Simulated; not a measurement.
# Band gap in an electric field: alpha-In₂S₃ ferroelectric layer monolayer

Runs of an alpha-In₂S₃ ferroelectric layer monolayer, by LDA; each point is a run of its own. Spin–orbit coupling is left out.

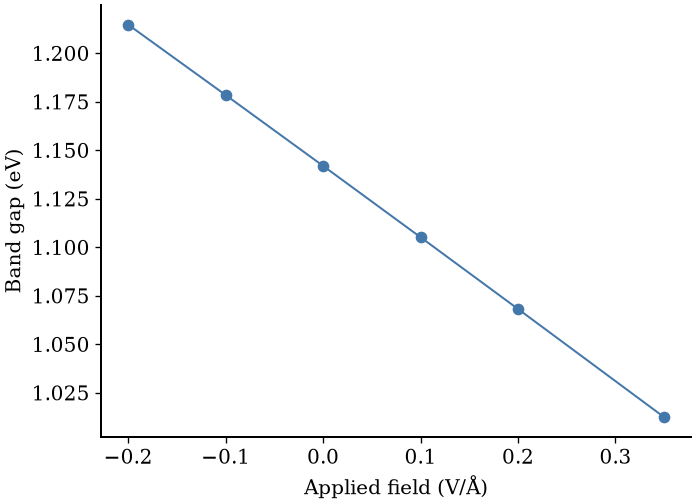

Without a field the gap is 1.14 eV; at 0.35 V/Å it is 1.01 eV.

| Applied field (V/Å) | Band gap (eV) |
| --- | --- |
| −0.2 | 1.21 |
| −0.1 | 1.18 |
| 0 | 1.14 |
| 0.1 | 1.11 |
| 0.2 | 1.07 |
| 0.35 | 1.01 |

Unless a measurement is named, the values are calculated.

Wall times in the study that this comes from, which may hold more runs than are used here (LDA, In2S3, 5 atoms, k-mesh 12×12×1, cutoff 420 eV), all on 4 threads of Arm Neoverse V1, shared host:

| run | runs | wall time |
| --- | --- | --- |
| SCF, bands and DOS | 2 | 21 to 22 s each |
| SCF and bands | 4 | 11 to 12 s each |
